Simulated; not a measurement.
# Calculations on C$_{3}$H$_{9}$NSi

## 1. Relaxation

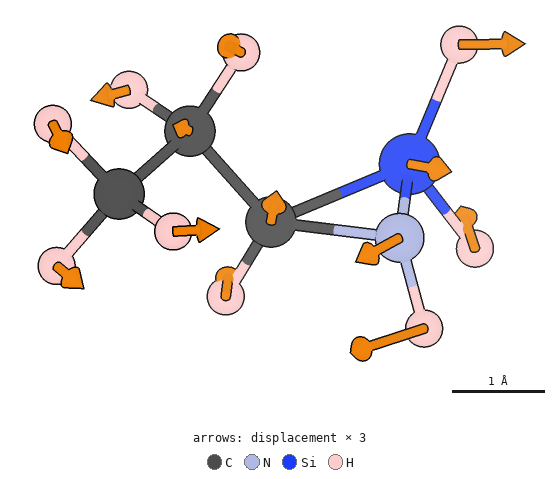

This is a relaxation of C$_{3}$H$_{9}$NSi. The starting structure is drawn; orange arrows show the displacements, 3 times their true length. The two geometries are superimposed by the best rigid fit.

The picture is a ball-and-stick view, seen at a tilt.

The run was meant to prepare an end point of a later path (hydrogen shift) calculation, from a guessed geometry; whether the relaxed structure still is that end point isn't judged here.

Level of theory: RKS PBE0-D4/def2-SVP. Settings: no spin polarisation; force threshold 0.02 eV/Å; at most 50 steps.

Q: Which element moves most?

A: Hydrogen: up to 0.51 Å, against 0.23 Å for nitrogen.

Q: Describe the change and its energy.

A: After 9 geometry steps the energy has fallen by 23.3 kcal/mol. Largest force component: 3.9 eV/Å at the start, 0.0072 eV/Å at the end. The atom that moves furthest after the best rigid fit is an H atom (0.51 Å). By element the largest moves are H 0.51 Å, N 0.23 Å, Si 0.20 Å, C 0.16 Å. Some distances before and after: N–Si 1.657 → 1.741 Å, C–H 1.045 → 1.105 Å, H–Si 1.439 → 1.489 Å, C–H 1.147 → 1.101 Å. Among the angles between lasting bonds that change: N–Si–H 103.6° → 120.3°, Si–N–H 110.7° → 126.1°, N–Si–H 103.0° → 116.8°. The run took 20 s on 2 threads of Intel(R) Xeon(R) 6975P-C (Granite Rapids) (shared host), peak memory 0.3 GiB.

## 2. Relaxation

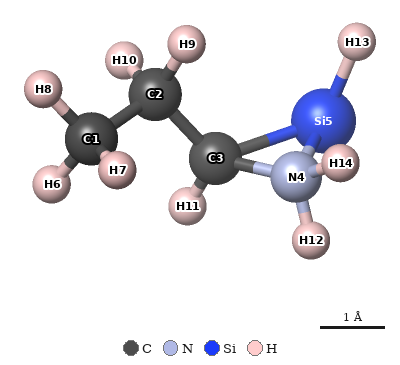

Starting structure of C3H9NSi. The picture is a ball-and-stick view, seen at a tilt.

The run was meant to prepare an end point of a later path (hydrogen shift) calculation, from a guessed geometry; whether the relaxed structure still is that end point isn't judged here.

Method: RKS PBE0-D4/def2-SVP.

The input:
```yaml
crystal:
  periodic: [false, false, false]
  atoms:
    - { symbol: C, position_ang: [-1.6368, 0.8103, 0.7604] }
    - { symbol: C, position_ang: [-0.3201, 0.934, 0.0861] }
    - { symbol: C, position_ang: [0.0609, -0.3861, -0.4863] }
    - { symbol: "N", position_ang: [0.8958, -1.3133, 0.3483] }
    - { symbol: Si, position_ang: [1.8824, -0.7214, -0.8437] }
    - { symbol: H, position_ang: [-2.4477, 0.542, 0.0333] }
    - { symbol: H, position_ang: [-1.6499, 0.1467, 1.5854] }
    - { symbol: H, position_ang: [-1.9415, 1.8521, 1.1301] }
    - { symbol: H, position_ang: [0.4088, 1.3328, 0.8647] }
    - { symbol: H, position_ang: [-0.3596, 1.6743, -0.7016] }
    - { symbol: H, position_ang: [-0.6135, -0.7823, -1.1789] }
    - { symbol: H, position_ang: [0.6129, -2.2817, 0.139] }
    - { symbol: H, position_ang: [2.8727, 0.0531, -0.0963] }
    - { symbol: H, position_ang: [1.49975, -1.5127, 1.17116] }
basis:
  gaussian: { orbitals: def2-SVP }
hamiltonian:
  xc: pbe0
  dispersion: d4
relax:
  f_tol: 0.02
  max_steps: 50
output:
  orbitals: {}
```

Launched with:
```bash
dft run input.yaml --threads 2 --pin off --max-ram 3072MiB --backend cpu --events-out ev --progress --plain --runs-dir out
```

Where does the relaxation end?

Answer. Over 8 geometry steps the energy falls by 279.7 kJ/mol. The largest force component goes from 7.8 to 0.0087 eV/Å. The atom that moves furthest after the best rigid fit is H14 (0.75 Å). By element the largest moves are H 0.75 Å, Si 0.31 Å, C 0.26 Å, N 0.14 Å. Near-neighbour distances that change, for instance: N4–Si5 1.657 → 2.001 Å, Si5–H13 1.463 → 1.539 Å, C3–H11 1.045 → 1.100 Å, C1–H8 1.147 → 1.101 Å. Bond angles that change, for instance: C3–N4–H14 151.8° → 115.0°, C3–Si5–H13 117.6° → 92.1°, N4–Si5–H13 103.0° → 88.2°.

Final geometry:

```xyz
14

C    -1.5492    0.7455    0.8117
C    -0.2375    0.9203    0.0544
C     0.2739   -0.3311   -0.6154
N     0.7739   -1.3762    0.3186
Si    2.0987   -0.7822   -1.0577
H    -2.3592    0.4222    0.1385
H    -1.4619   -0.0135    1.6070
H    -1.8689    1.6835    1.2913
H     0.5487    1.3076    0.7270
H    -0.3555    1.6912   -0.7251
H    -0.4758   -0.7784   -1.2849
H     0.3182   -2.2846    0.2896
H     2.6554    0.2114   -0.0229
H     0.9032   -1.0681    1.2795
```

The end point in the same view:

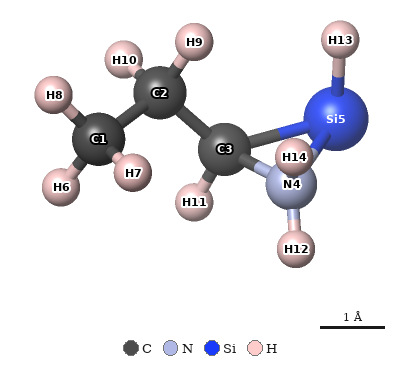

## 3. Path

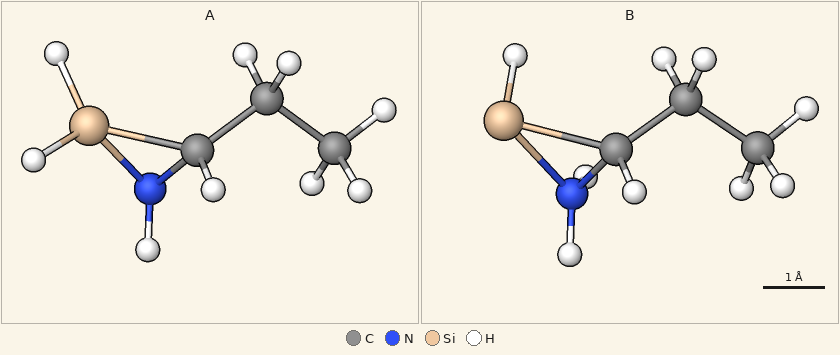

The two relaxed end points of a path for C3H9NSi. The picture is a ball-and-stick view, seen from a free direction.

All numbers below come from an electronic-structure code, RKS PBE0-D4/def2-SVP.

Settings: 9 movable images; climbing image; force threshold 0.05 eV/Å; iteration limit 57.

Start:
```xyz
14

C    -1.6424    0.7920    0.7886
C    -0.3420    0.9902    0.0228
C     0.1763   -0.3028   -0.5657
N     0.6774   -1.2939    0.4138
Si    1.9467   -0.8321   -0.6850
H    -2.4424    0.4142    0.1308
H    -1.4963    0.0584    1.5968
H    -1.9974    1.7305    1.2416
H     0.4207    1.4135    0.6974
H    -0.4794    1.7215   -0.7921
H    -0.4797   -0.7079   -1.3567
H     0.2178   -2.1987    0.4496
H     3.0912   -0.0814   -0.1091
H     2.3364   -1.7329   -1.8040
```

End:
```xyz
14

C    -1.4440    0.6695    0.7760
C    -0.1902    0.9023   -0.0598
C     0.2624   -0.2931   -0.8613
N     0.8227   -1.4087   -0.0514
Si    2.0469   -0.7095   -1.4707
H    -2.3033    0.4008    0.1410
H    -1.3036   -0.1496    1.5009
H    -1.7214    1.5673    1.3498
H     0.6457    1.2349    0.5814
H    -0.3600    1.7321   -0.7657
H    -0.5373   -0.6858   -1.5068
H     0.3601   -2.3117   -0.1178
H     2.6845    0.1993   -0.4051
H     1.0242   -1.1771    0.9185
```

Predict the minimum-energy path and its barrier.

Answer. Forward barrier 178.1 kJ/mol, backward barrier 158.8 kJ/mol, with image 5 at the top; the reaction energy is +19.3 kJ/mol. A hydrogen atom shifts from one atom to another. Breaking: Si5–H14 (1.49 → 1.59 at the top → 2.64 Å). Forming: N4–H14 (2.80 → 1.48 at the top → 1.02 Å). The band converged in 10 iterations. The largest component of the band force went from 61 to 0.037 eV/Å. The climbing image converged on the top of the path. Its vibrational analysis gives one imaginary mode (1131i cm⁻¹), as a transition state must have.

Energies of the converged images:

```csv
image,path (Å),E (kJ/mol)
0,0.00,0.0
1,0.48,3.7
2,0.96,20.8
3,1.44,70.0
4,1.92,132.7
5,2.41,178.1
6,2.86,120.4
7,3.31,82.8
8,3.76,44.2
9,4.21,22.5
10,4.66,19.3
```

The geometry at the top of the path:

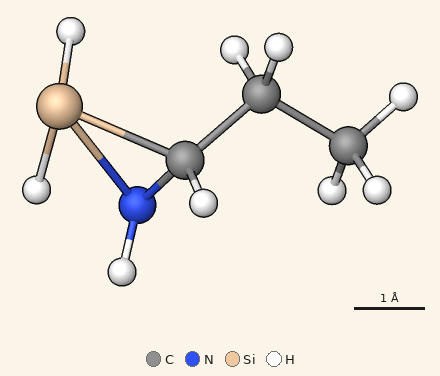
